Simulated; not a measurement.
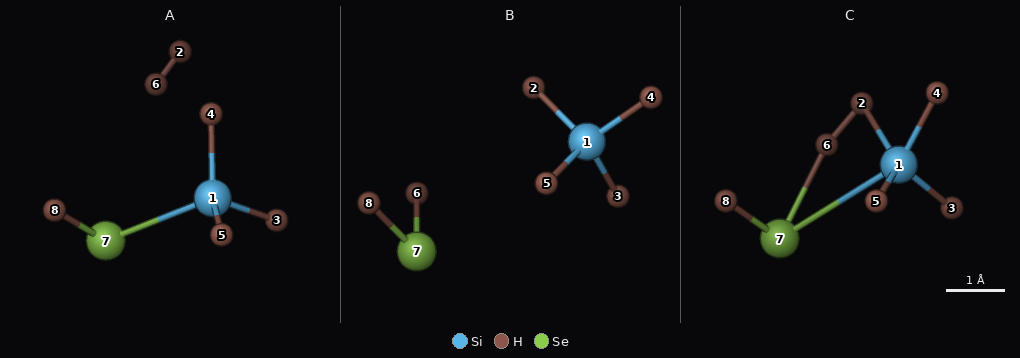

Three geometries of SiH₆Se: a saddle point and the two minima that it joins, in shuffled order. Style: ball-and-stick. Shown from a free direction. Sticks join atoms that are closer than about 1.2 times the sum of their covalent radii (a little more with hydrogen).

Stationary points at PBE0-D4/def2-TZVP, single-point energies with CCSD(T)/CBS, PBE-D4, B3LYP-D4, RPA@PBE, B97M-V, CCSD(T) (def2-TZVPP where no basis is named). The energies are electronic, without zero-point or thermal terms, and both ends are the minima reached downhill from the saddle, with any fragments still in contact. CCSD(T)/CBS stands for a frozen-core estimate: MP2 correlation extrapolated from def2-TZVPP and def2-QZVPP, CCSD(T) minus MP2 from the smaller set.

Which frame is the transition state, what reaction does it lead through, and what barrier is to be expected?

Frame C is the saddle point. Counted by bonded pieces, B holds H₂Se + SiH₄ and A holds H₂ + SiH₄Se. From B over the saddle to A, bonds form: Si1–Se7 (3.87 → 2.68 → 2.28 Å), H2–H6 (3.37 → 0.96 → 0.75 Å). Bonds break: Si1–H2 (1.48 → 1.71 → 3.92 Å), H6–Se7 (1.47 → 1.85 → 3.30 Å). The saddle has one imaginary mode, 1193i cm⁻¹. With CCSD(T)/CBS the barrier is 49.6 kcal/mol from B and 58.3 kcal/mol from A, and A lies 8.8 kcal/mol below B.

```
      level  barrier from B (kcal/mol)  barrier from A (kcal/mol)  A less B (kcal/mol)
CCSD(T)/CBS                       49.6                       58.3                 −8.8
     PBE-D4                       39.1                       48.2                 −9.1
   B3LYP-D4                       47.9                       55.5                 −7.5
    RPA@PBE                       52.6                       58.7                 −6.1
     B97M-V                       47.7                       54.3                 −6.6
    CCSD(T)                       52.0                       59.2                 −7.2
```

Against CCSD(T)/CBS, B3LYP-D4 comes closest on the barrier from B (−1.6 kcal/mol) and PBE-D4 misses most (−10.5 kcal/mol).

Limits of the set-up: the start holds two separate molecules, 3.4 Å apart at their closest, whose relative position is a soft coordinate.

Timing: 18 of the runs behind this (inputs of 8 atoms) needed 1.6 to 78 s of wall time each (median 5.8 s), on 2 threads of Arm Neoverse V1. For example: PBE-D4/def2-TZVPP (3 runs), 1.6 to 1.7 s each; B3LYP-D4/def2-TZVPP (3 runs), 2.3 to 2.5 s each; B97M-V/def2-TZVPP (3 runs), 8 to 8.5 s each; CCSD(T)/def2-TZVPP (3 runs), 37 to 39 s each; PBE0-D4/def2-TZVP vibrational analysis (3 runs), 70 to 78 s each. Launch command: `dft run in.yaml --threads 2 --pin off --events-out ev --progress --plain --max-ram 4352MiB`. The times give a sense of scale, and aren't a controlled comparison. The hosts were shared with other jobs. The program was a development build.
